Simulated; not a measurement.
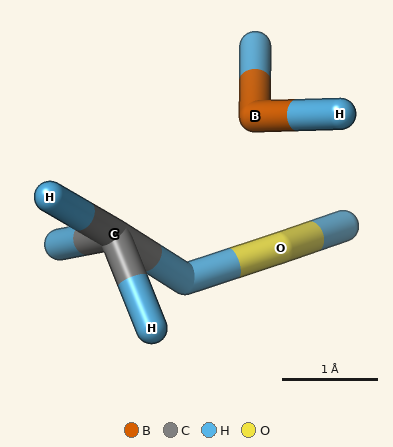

Figure 1. The starting structure (stick view, seen at a tilt).

**Run report: CH7BO, geometry relaxation**

The run: geometry relaxation of CH7BO. Method and program: RKS PBE0/def2-SVP.

The input holds or restrains some coordinates. It belongs to a series of runs on one base structure; here: pulled along the bonds that form and break, towards end B.

## The input
```yaml
crystal:
  periodic: [false, false, false]
  atoms:
    - { symbol: B, position_ang: [0.0, 0.0, 0.0] }
    - { symbol: C, position_ang: [0.0, 0.0, 1.95] }
    - { symbol: H, position_ang: [-0.9996, -0.3092, 2.3205] }
    - { symbol: H, position_ang: [0.7676, -0.7111, 2.3205] }
    - { symbol: H, position_ang: [0.232, 1.0203, 2.3205] }
    - { symbol: H, position_ang: [1.0305, 0.0, -0.595] }
    - { symbol: H, position_ang: [-1.0305, 0.0, -0.595] }
    - { symbol: O, position_ang: [-0.219, -1.6079, 0.5392] }
    - { symbol: H, position_ang: [-0.6224, -2.1606, -0.2037] }
    - { symbol: H, position_ang: [-0.1495, -1.0979, 1.5797] }
basis:
  gaussian: { orbitals: def2-SVP }
hamiltonian:
  xc: pbe0
relax:
  f_tol: 0.15
  max_steps: 25
  restrain:
    - { distance: [0, 7], at: 1.41, k: 30.0 }
    - { distance: [9, 1], at: 1.11, k: 30.0 }
    - { distance: [0, 1], at: 2.8, k: 30.0 }
    - { distance: [9, 7], at: 2.21, k: 30.0 }
```

Hardware: 1 thread of Arm Neoverse V1, 24 GiB of memory available, shared host.

Run as:
```bash
dft run input.yaml --threads 1 --pin off --max-ram 2048MiB --backend cpu --events-out ev --progress --plain --runs-dir out
```

## The program's output
```
The last accepted step is kept in [file] (removed where the run ends without a failure and the disk answers)
Engine: dft, aarch64-unknown-linux-gnu
Functional definition: PBE0
  parameter a = 0.25
  parameter kappa = 0.804
  parameter beta = 0.06672455060314922
  exchange = (1 - a)*pbe_x(kappa = kappa, mu = beta*pi^2/3) + a*exact_x
  correlation = pbe_c(beta = beta)
860 factors; integrals over basis functions are off by at most 3.7e-4 eV
mean field evaluation 1: about -3857.3548 eV, gradient 5.2e1 eV
mean field evaluation 2: about -3852.5646 eV, gradient 7.1e1 eV
mean field evaluation 4: about -3862.9791 eV, gradient 2.6e0 eV
mean field evaluation 8: about -3862.9918 eV, gradient 2.3e-2 eV
mean field -3862.99184502 eV, -141.9623318746 hartree, gradient 2.2e-5 eV, S^2 0.000000; 0 other end points of the search recorded, 0 dependent functions left out
the calculation of the forces begins
reference -3862.99187026 eV, -141.9623328021 hartree; 13, 13 occupied and 64, 64 virtual orbitals, 860 factors
relax step   1: F+E_penalty+E_count = -3862.99184502 eV  Δ(F+E_penalty+E_count) = +0.000e0 eV  max|allowed force component| = 5.814e0 eV/Å  E_restraint = 28.74904057 eV  max|allowed force component, restraints' pulls added| = 3.499e1 eV/Å  Δτ_max = 0.0000 Å  (23 SCF iters, accepted)
  distance B 0 - O 7 = 1.7100 Å
  distance H 9 - C 1 = 1.1683 Å
  distance B 0 - C 1 = 1.9500 Å
  distance H 9 - O 7 = 1.1608 Å
these checks for a lower state are left out or cut short: starts, cluster_reference, orbital_swaps, neighbouring_geometries, increment
860 factors; integrals over basis functions are off by at most 6.9e-4 eV
mean field evaluation 16: about -3862.7912 eV, gradient 1.4e0 eV
mean field -3862.79284266 eV, -141.9550186727 hartree, gradient 1.1e-5 eV, S^2 0.000000; 0 other end points of the search recorded, 0 dependent functions left out
[... from here on the field's lines of each further geometry are left out, up to the last ...]
relax step   2: F+E_penalty+E_count = -3862.79284266 eV  Δ(F+E_penalty+E_count) = +1.990e-1 eV  max|allowed force component| = 3.972e0 eV/Å  E_restraint = 12.45116081 eV  max|allowed force component, restraints' pulls added| = 2.084e1 eV/Å  Δτ_max = 0.1943 Å  (32 SCF iters, accepted)
relax step   3: F+E_penalty+E_count = -3862.75806571 eV  Δ(F+E_penalty+E_count) = +3.478e-2 eV  max|allowed force component| = 4.008e0 eV/Å  E_restraint = 2.86611581 eV  max|allowed force component, restraints' pulls added| = 9.928e0 eV/Å  Δτ_max = 0.1949 Å  (32 SCF iters, accepted)
relax step   4: F+E_penalty+E_count = -3863.67721842 eV  Δ(F+E_penalty+E_count) = -9.192e-1 eV  max|allowed force component| = 4.653e0 eV/Å  E_restraint = 0.34616098 eV  max|allowed force component, restraints' pulls added| = 4.195e0 eV/Å  Δτ_max = 0.1947 Å  (28 SCF iters, accepted)
relax step   5: F+E_penalty+E_count = -3865.31426758 eV  Δ(F+E_penalty+E_count) = -1.637e0 eV  max|allowed force component| = 3.497e0 eV/Å  E_restraint = 0.04199199 eV  max|allowed force component, restraints' pulls added| = 2.601e0 eV/Å  Δτ_max = 0.1949 Å  (27 SCF iters, accepted)
relax step   6: F+E_penalty+E_count = -3866.82948863 eV  Δ(F+E_penalty+E_count) = -1.515e0 eV  max|allowed force component| = 2.856e0 eV/Å  E_restraint = 0.03278715 eV  max|allowed force component, restraints' pulls added| = 3.251e0 eV/Å  Δτ_max = 0.1949 Å  (29 SCF iters, accepted)
relax step   7: F+E_penalty+E_count = -3867.46323842 eV  Δ(F+E_penalty+E_count) = -6.337e-1 eV  max|allowed force component| = 1.188e0 eV/Å  E_restraint = 0.01334502 eV  max|allowed force component, restraints' pulls added| = 7.872e-1 eV/Å  Δτ_max = 0.1999 Å  (26 SCF iters, accepted)
relax step   8: F+E_penalty+E_count = -3867.54025591 eV  Δ(F+E_penalty+E_count) = -7.702e-2 eV  max|allowed force component| = 1.171e0 eV/Å  E_restraint = 0.01669283 eV  max|allowed force component, restraints' pulls added| = 5.784e-1 eV/Å  Δτ_max = 0.1706 Å  (25 SCF iters, accepted)
the calculation of the forces begins
reference -3867.56240124 eV, -142.1302967174 hartree; 13, 13 occupied and 64, 64 virtual orbitals, 860 factors
relax step   9: F+E_penalty+E_count = -3867.56237613 eV  Δ(F+E_penalty+E_count) = -2.212e-2 eV  max|allowed force component| = 9.586e-1 eV/Å  E_restraint = 0.01781764 eV  max|allowed force component, restraints' pulls added| = 1.132e-1 eV/Å  Δτ_max = 0.0877 Å  (23 SCF iters, accepted)
```

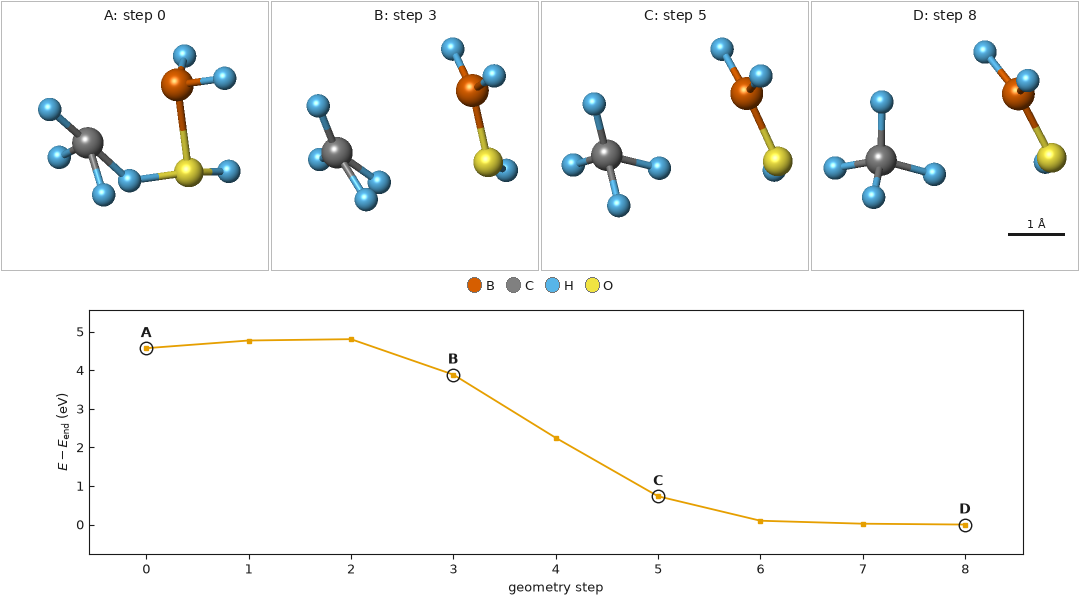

Figure 2. Frames of the restrained relaxation (ball-and-stick view, seen at a tilt) above the curves, on which the letters mark them (the first geometry is step 0 here and step 1 in the log).

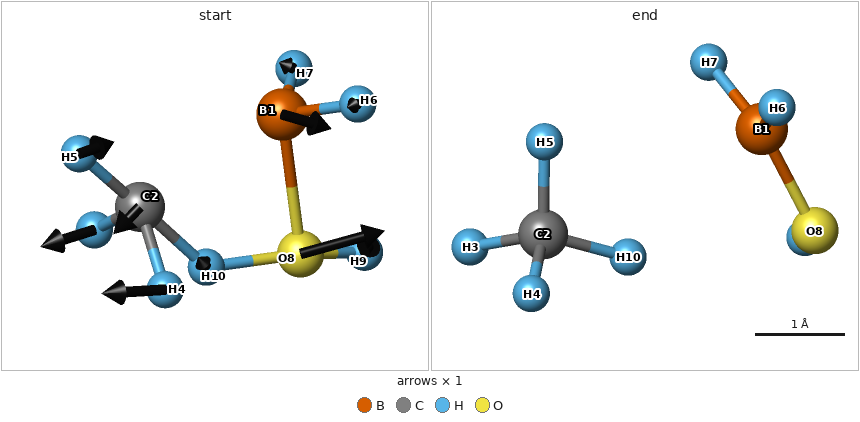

Figure 3. Before (left) and after (right) the restrained relaxation, at one scale (ball-and-stick view, seen at a tilt). The black arrows give the displacements, at true length. The atom that moves furthest after the best rigid fit is O8 (0.99 Å). By element the largest moves are O 0.99 Å, H 0.80 Å, B 0.63 Å, C 0.43 Å. Distances before and after: O8–H10 1.161 → 2.218 Å, B1–O8 1.710 → 1.378 Å, C2–H10 1.168 → 1.104 Å, O8–H9 1.010 → 0.962 Å. Bonds break: O8–H10 (1.16 → 2.22 Å). Among the angles that change: H5–C2–H10 175.1° → 110.4°, H4–C2–H10 65.9° → 108.3°, H3–C2–H10 74.3° → 109.1°. After 8 geometry steps the energy has fallen by 4.571 eV. Largest force component: 5.8 eV/Å at the start, 0.96 eV/Å at the end. (Atoms are counted from 1 in the order of the input.)

```
  distance B 0 - O 7 = 1.3780 Å
  distance H 9 - C 1 = 1.1039 Å
  distance B 0 - C 1 = 2.8073 Å
  distance H 9 - O 7 = 2.2184 Å
860 factors; integrals over basis functions are off by at most 6.0e-4 eV
mean field -3867.56237613 eV, -142.1302957947 hartree, gradient 5.6e-5 eV, S^2 0.000000; 1 other end points of the search recorded, 0 dependent functions left out
the calculation of the forces begins
reference -3867.56240124 eV, -142.1302967174 hartree; 13, 13 occupied and 64, 64 virtual orbitals, 860 factors
Total energy: -3867.56240124 eV, -142.1302967174 hartree
Atom 0 at     0.007905    -0.454371    -0.417736 Å, force     0.080838    -0.928083    -0.239021 eV/Å
Atom 1 at    -0.036447    -0.124976     2.369866 Å, force     0.012476    -0.160413     0.099729 eV/Å
Atom 2 at    -0.952938    -0.129214     2.975132 Å, force     0.008291     0.024206     0.011266 eV/Å
Atom 3 at     0.836384    -0.317290     3.008888 Å, force    -0.022735     0.022017     0.011604 eV/Å
Atom 4 at     0.079928     0.850194     1.881316 Å, force    -0.013780     0.031965     0.001781 eV/Å
Atom 5 at     1.093214     0.077370    -0.442694 Å, force    -0.056040    -0.017496     0.023881 eV/Å
Atom 6 at    -1.031531     0.171006    -0.473909 Å, force     0.044891    -0.039026    -0.053752 eV/Å
Atom 7 at     0.002774    -1.832299    -0.408037 Å, force    -0.046190     0.958574    -0.349331 eV/Å
Atom 8 at    -0.892972    -2.178370    -0.471525 Å, force    -0.017026    -0.079061     0.068667 eV/Å
Atom 9 at    -0.097215    -0.928451     1.615398 Å, force     0.009275     0.187317     0.425178 eV/Å
Dipole moment:    -0.315307    -0.094016     0.043309 e Å
```

## Trajectory as extended XYZ (Å, eV, eV/Å), 9 frames, from step=1 to step=9
```
10
Properties=species:S:1:pos:R:3:forces:R:3 step=1 energy=-3862.99185
B     0.0000    0.0000    0.0000   -0.4709  -3.6727   3.4596
C     0.0000    0.0000    1.9500    0.2805   5.8141  -0.0572
H    -0.9996   -0.3092    2.3205    0.0414   0.6229   0.2653
H     0.7676   -0.7111    2.3205    0.4605   0.5105   0.4150
H     0.2320    1.0203    2.3205    0.0228  -0.6687   0.2900
H     1.0305    0.0000   -0.5950    0.6110   0.7599   0.0712
H    -1.0305    0.0000   -0.5950   -0.6233   1.5028  -0.1218
O    -0.2190   -1.6079    0.5392    0.0590  -2.0407  -3.9397
H    -0.6224   -2.1606   -0.2037    0.5712   0.6741   2.2337
H    -0.1495   -1.0979    1.5797   -0.9523  -3.5022  -2.6159
10
Properties=species:S:1:pos:R:3:forces:R:3 step=2 energy=-3862.79284
B    -0.0118   -0.1295   -0.1443   -0.6089  -3.9725   2.7934
C     0.0015    0.0399    2.1265   -0.4849  -0.0932  -1.7068
H    -1.0176   -0.2945    2.3506   -0.4487   0.5257   1.2406
H     0.7892   -0.7015    2.3517    0.7316   0.2767   1.4517
H     0.2397    1.0483    2.3663    0.3622   0.7734   0.1740
H     1.0575    0.0121   -0.6161    0.7155   0.8724  -0.0172
H    -1.0654    0.0287   -0.6234   -0.8562   1.6243  -0.4444
O    -0.2030   -1.6321    0.3550    1.4542   1.2150   0.7331
H    -0.6404   -2.1962   -0.2502   -0.7839  -0.8838  -0.9121
H    -0.1407   -1.0415    1.7206   -0.0810  -0.3380  -3.3122
10
Properties=species:S:1:pos:R:3:forces:R:3 step=3 energy=-3862.75807
B    -0.0267   -0.2713   -0.2772   -0.4411  -3.1023   1.1064
C    -0.0018    0.0524    2.2751   -0.4380  -1.3182   0.0248
H    -1.0344   -0.2861    2.3902   -0.7421   0.6086   2.0198
H     0.8074   -0.6996    2.3962    0.8749   0.4115   2.3082
H     0.2483    1.0745    2.3612    0.3864   1.0288  -0.7536
H     1.0731    0.0330   -0.6160    0.3059   0.7641   0.2329
H    -1.0897    0.0646   -0.6356   -0.6656   1.4168  -0.4578
O    -0.1567   -1.6421    0.1741    2.1726   1.1645   0.7739
H    -0.6750   -2.2318   -0.3131   -1.5170  -1.0507  -1.2463
H    -0.1354   -0.9601    1.8818    0.0639   0.0769  -4.0083
10
Properties=species:S:1:pos:R:3:forces:R:3 step=4 energy=-3863.67722
B    -0.0343   -0.3636   -0.3595   -0.2040  -1.2962   0.1012
C    -0.0035    0.0574    2.3721   -0.2610  -1.3490   0.9844
H    -1.0541   -0.2678    2.4809   -0.2872   0.8640   2.4202
H     0.8261   -0.6887    2.4942    0.4881   0.8278   2.6838
H     0.2567    1.1037    2.3194    0.0619   0.0286  -1.2904
H     1.0744    0.0614   -0.5997   -0.1839   0.4380   0.3510
H    -1.1043    0.1039   -0.6417   -0.0534   0.6253  -0.1856
O    -0.0692   -1.6948    0.0084    0.9718  -0.4575  -0.5104
H    -0.7402   -2.2669   -0.3594   -0.5709   0.2213   0.0991
H    -0.1425   -0.9110    1.9218    0.0386   0.0977  -4.6532
10
Properties=species:S:1:pos:R:3:forces:R:3 step=5 energy=-3865.31427
B    -0.0353   -0.4042   -0.3818    0.1062  -1.5211  -0.3708
C    -0.0052    0.0476    2.4101   -0.4258  -2.6997   0.2350
H    -1.0583   -0.2367    2.6245    0.3358   0.9569   2.1866
H     0.8322   -0.6608    2.6439   -0.0554   1.1037   2.3359
H     0.2539    1.0959    2.2632   -0.0798  -0.2898  -1.0336
H     1.0620    0.0852   -0.5811   -0.2995   0.2269   0.4127
H    -1.1014    0.1227   -0.6440    0.1608   0.1121   0.1556
O     0.0100   -1.7760   -0.1500   -0.2392   0.3324  -0.7780
H    -0.7984   -2.2742   -0.3617    0.2818   0.5481   0.3534
H    -0.1502   -0.8658    1.8136    0.2150   1.2304  -3.4968
10
Properties=species:S:1:pos:R:3:forces:R:3 step=6 energy=-3866.82949
B    -0.0321   -0.4485   -0.4042    0.3820  -1.1436  -0.6966
C    -0.0114    0.0079    2.3977   -0.5276  -2.8556   0.0823
H    -1.0419   -0.1927    2.7993    0.9940   0.7510   0.9313
H     0.8264   -0.6134    2.8258   -0.6593   1.1275   0.9535
H     0.2418    1.0597    2.2120   -0.1178  -0.3814  -0.5149
H     1.0495    0.0968   -0.5476   -0.2978   0.0478   0.3105
H    -1.0935    0.1212   -0.6221    0.1880  -0.1555   0.2742
O     0.0534   -1.8311   -0.2966   -1.4029   0.4430  -0.3978
H    -0.8324   -2.2698   -0.3590    1.1573   0.6178   0.1635
H    -0.1507   -0.7965    1.6314    0.2842   1.5489  -1.1059
10
Properties=species:S:1:pos:R:3:forces:R:3 step=7 energy=-3867.46324
B    -0.0110   -0.4784   -0.4310    0.0746  -1.1876   0.3663
C    -0.0254   -0.0587    2.3455   -0.0384  -0.7755   0.1668
H    -0.9805   -0.1262    2.8915    0.2351   0.2130   0.2201
H     0.8127   -0.4751    2.9337   -0.2320   0.3287   0.1813
H     0.1892    0.9771    2.0378   -0.0788  -0.2971  -0.1411
H     1.0495    0.0824   -0.3776    0.1035   0.0894  -0.2684
H    -1.0710    0.1000   -0.4275   -0.0726   0.0764  -0.2900
O     0.0315   -1.8595   -0.4138   -0.0401   1.0191  -0.4349
H    -0.8527   -2.2362   -0.4424   -0.0437  -0.0869   0.0006
H    -0.1331   -0.7918    1.5207    0.0926   0.6207   0.1995
10
Properties=species:S:1:pos:R:3:forces:R:3 step=8 energy=-3867.54026
B     0.0055   -0.4473   -0.4052   -0.1138  -1.1714  -0.6908
C    -0.0361   -0.1175    2.3782   -0.0135  -0.0857  -0.1850
H    -0.9567   -0.1291    2.9735   -0.0482   0.0378   0.0127
H     0.8223   -0.3831    3.0063    0.0536   0.0301   0.0172
H     0.1148    0.8716    1.9262    0.0006   0.0668   0.1538
H     1.0826    0.0884   -0.4545    0.0457   0.0260   0.1000
H    -1.0382    0.1546   -0.5084   -0.0426   0.1039   0.1398
O     0.0067   -1.8259   -0.4311    0.0534   0.7990  -0.0353
H    -0.8743   -2.2179   -0.4126    0.0693   0.1413  -0.0622
H    -0.1175   -0.8601    1.5642   -0.0045   0.0523   0.5498
10
Properties=species:S:1:pos:R:3:forces:R:3 step=9 energy=-3867.56238
B     0.0079   -0.4544   -0.4177    0.0808  -0.9281  -0.2390
C    -0.0364   -0.1250    2.3699    0.0125  -0.1604   0.0997
H    -0.9529   -0.1292    2.9751    0.0083   0.0242   0.0113
H     0.8364   -0.3173    3.0089   -0.0227   0.0220   0.0116
H     0.0799    0.8502    1.8813   -0.0138   0.0320   0.0018
H     1.0932    0.0774   -0.4427   -0.0560  -0.0175   0.0239
H    -1.0315    0.1710   -0.4739    0.0449  -0.0390  -0.0538
O     0.0028   -1.8323   -0.4080   -0.0462   0.9586  -0.3493
H    -0.8930   -2.1784   -0.4715   -0.0170  -0.0791   0.0687
H    -0.0972   -0.9285    1.6154    0.0093   0.1873   0.4252
```

## Summary

- outcome: converged under the restraints of the input
- total energy: −3867.5624 eV
- mean-field energy: −3867.5624 eV
- largest force (length of the vector) at the end, held atoms and coordinates included: 1.021 eV/Å
- wall time: 24 s
- peak memory: 0.13 GiB
